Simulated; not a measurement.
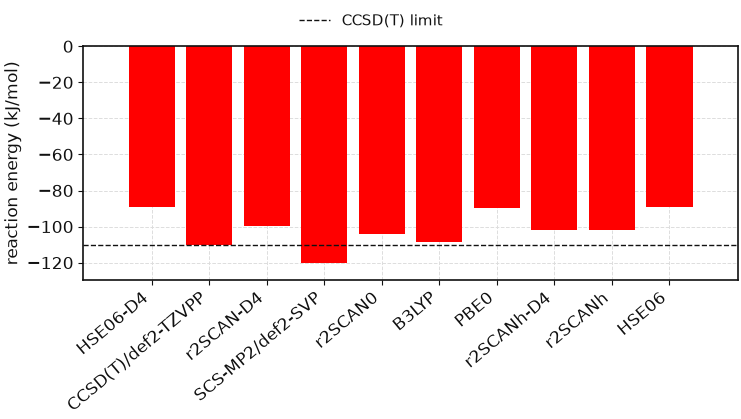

Electronic reaction energy of Si₃H₈O ([SiH3]O[SiH2][SiH3]) + SiH₃O₂Br (O[SiH](O)Br) → Si₂H₅O₂Br (O[SiH](Br)O[SiH3]) + Si₂H₆O ([SiH3]O[SiH3]) (SMILES in brackets) at several levels (functionals in def2-TZVPP unless a basis is named), isolated molecules at PBE0-D4 triple-zeta geometries, minima by their frequencies, no zero-point or thermal terms. The line is frozen-core CCSD(T) at the basis limit (MP2 extrapolated from triple and quadruple zeta, plus CCSD(T) less MP2 in a smaller set). No dispersion term is added to r2SCAN0, B3LYP, PBE0, r2SCANh and HSE06. The distance of CCSD(T)/def2-TZVPP and SCS-MP2/def2-SVP to the limit includes basis error.

**What do zero-point energy and temperature add?**

Zero-point change −2.3 kJ/mol; at 298.15 K and 1 bar the CCSD(T) limit plus thermal terms gives an enthalpy of reaction of −112.4 and a free energy of −115.0 kJ/mol (harmonic PBE0-D4 modes, ideal gas).

**Which level comes closest to the line (CCSD(T) limit), and which misses most?**

Closest CCSD(T)/def2-TZVPP (−110.2 kJ/mol), against −110.0 kJ/mol; farthest HSE06-D4 (−89.0 kJ/mol).

Known limits of this run: no scalar relativity up to krypton; outer-core shells are correlated without core-valence functions, which makes the correlated values less sure; one conformer of each flexible molecule.
